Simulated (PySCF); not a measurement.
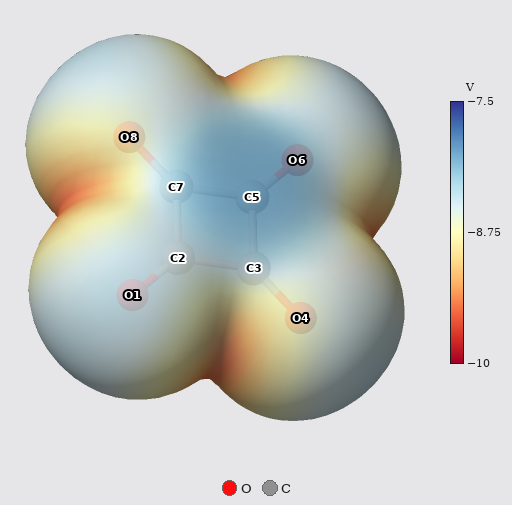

C4O4, charge −2, SMILES `O=C1C(=O)C([O-])=C1[O-]`. Electrostatic potential on the surface of electron density 0.001 a.u.

Method: PBE0/6-31+G*; geometry: GFN2-xTB; program: PySCF. The highest occupied orbitals have positive energy: in the gas phase this ion holds its electrons only through the finite basis. This is a single-reference result, which may miss multireference character in this system. No frequency check shows the geometry to be a minimum.

The calculation's input:

```python
import numpy as np
from pyscf import gto, scf, dft
from pyscf.scf import atom_ks, atom_hf
from scipy.linalg import block_diag

def solve(mol, dm0=None, hcore=None):
    mf = (dft.UKS if mol.spin else dft.RKS)(mol, xc='pbe0')
    mf.grids.level = 3
    mf = mf.density_fit(auxbasis='def2-universal-jkfit')
    mf.conv_tol, mf.max_cycle = 1e-8, 80
    if hcore is not None:
        mf.get_hcore = lambda *args: hcore
    mf.kernel(dm0)
    if not mf.converged:
        mf = mf.newton().run(mf.mo_coeff, mf.mo_occ, max_cycle=30)
    assert mf.converged, 'SCF not converged'
    return mf

mol = gto.M(atom='''
O      1.62627     1.62639     0.00000
C      0.73304     0.73313     0.00000
C     -0.73311     0.73305     0.00000
O     -1.62644     1.62621     0.00000
C     -0.73302    -0.73311     0.00000
O     -1.62626    -1.62638     0.00000
C      0.73313    -0.73302     0.00000
O      1.62639    -1.62626     0.00000
''', basis='6-31+g*', charge=-2, spin=0, verbose=4)
mf = solve(mol)
mf.analyze()
# spherically averaged free atoms, for the promolecule
atm = atom_ks.get_atm_nrks(mol, xc='pbe0')
pro = block_diag(*[(atm[a[0]][2] * atm[a[0]][3]) @ atm[a[0]][2].T for a in mol._atom])
np.savez('result.npz', e=mf.e_tot, c=mf.mo_coeff, occ=mf.mo_occ, eps=mf.mo_energy, pro=pro, dip=mf.dip_moment(verbose=0), s2=mf.spin_square()[0])
```

Command:

```sh
OMP_NUM_THREADS=1 python input.py
```

The run took 17 s on 1 thread of Arm Neoverse V2, on a shared host, peak memory 0.57 GiB.

Partitions, critical points and surface values were worked out afterwards from this run's density.

Q: Where are the extremes of the potential on the surface?

A: Highest: −8.00 V, over the middle of C2, C3, C5 and C7, about 2.2 Å from them, and at like points elsewhere. Lowest: −9.52 V, about equally far (2.1 Å) from O1 and O8, and at like points elsewhere. The surface is sampled at points, so like sites can differ by a few per cent and only the strongest of them is named.

Q: What volume does the surface enclose?

A: About 127 Å³.
